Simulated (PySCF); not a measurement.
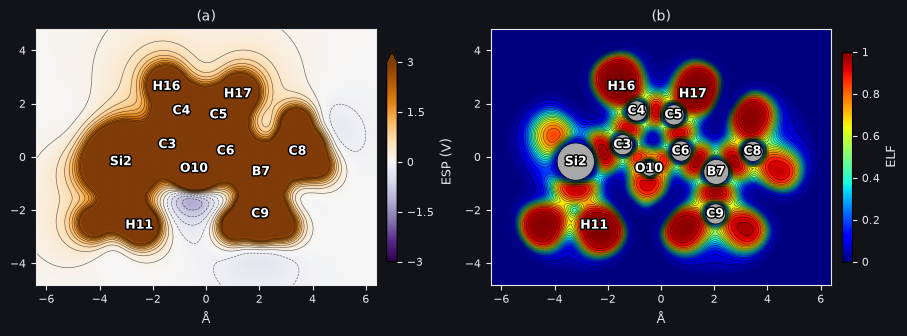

The picture shows: C₇H₁₃BOSi. (a) molecular electrostatic potential; (b) electron localisation function on the plane of atoms C3, C4 and C5. Grey discs cover the atomic cores in the ELF map.

Geometry: GFN2-xTB.

These are results of PBE0/pcSseg-1, SCF density, gas phase, non-relativistic in PySCF 2.14.0, not measurements.

```yaml
atoms:
  - { symbol: C, position_ang: [3.3447, 1.1910, -0.3784] }
  - { symbol: Si, position_ang: [3.1340, -0.6495, 0.0193] }
  - { symbol: C, position_ang: [1.2975, -1.0380, -0.0089] }
  - { symbol: C, position_ang: [0.5997, -2.2216, -0.0977] }
  - { symbol: C, position_ang: [-0.7587, -1.8874, -0.0503] }
  - { symbol: C, position_ang: [-0.8395, -0.5087, 0.0660] }
  - { symbol: B, position_ang: [-2.0438, 0.4400, 0.1603] }
  - { symbol: C, position_ang: [-3.5129, -0.1384, 0.1535] }
  - { symbol: C, position_ang: [-1.8053, 1.9971, 0.2700] }
  - { symbol: O, position_ang: [0.4299, -0.0198, 0.0909] }
  - { symbol: H, position_ang: [2.7534, 1.8052, 0.2950] }
  - { symbol: H, position_ang: [3.0230, 1.4149, -1.3920] }
  - { symbol: H, position_ang: [4.3820, 1.4984, -0.2845] }
  - { symbol: H, position_ang: [3.6718, -0.9588, 1.3522] }
  - { symbol: H, position_ang: [3.8003, -1.4940, -0.9807] }
  - { symbol: H, position_ang: [1.0322, -3.1982, -0.1859] }
  - { symbol: H, position_ang: [-1.5879, -2.5651, -0.0946] }
  - { symbol: H, position_ang: [-3.6004, -1.1193, -0.3055] }
  - { symbol: H, position_ang: [-3.8573, -0.2420, 1.1830] }
  - { symbol: H, position_ang: [-4.2197, 0.5277, -0.3367] }
  - { symbol: H, position_ang: [-2.5758, 2.5039, 0.8475] }
  - { symbol: H, position_ang: [-1.8357, 2.4339, -0.7290] }
  - { symbol: H, position_ang: [-0.8363, 2.2556, 0.6897] }
```

### What does the map show?

- The plane passes through Si, C, B, O and H nuclei.
- C–O (1.34 Å): the ELF peaks at about 0.90 between the atoms; a polar covalent bond.
- C–C (1.38 Å): the ELF peaks at about 0.95 between the atoms: localised, covalent bonding.
- C–B (1.54 Å): the ELF peaks at about 1 between the atoms, as expected for a covalent bond.
- C–Si (1.88 Å): the ELF peaks at about 1 between the atoms: a covalent bond.
- C–H (1.07 Å): the ELF climbs to about 1 towards the hydrogen, as it does in any bond to H: a covalent bond by its length.
- The ELF also peaks beside O10, away from the bonds: lone-pair regions.
- Outside the dense part of the molecule the potential is most negative (−1.2 V) near O10.

Run time: the PBE0/pcSseg-1 NMR shielding run behind this (23 atoms in its input) needed 2 min of wall time on one thread of Arm Neoverse N1, with a peak memory of 1.1 GiB. The host was shared with other jobs.
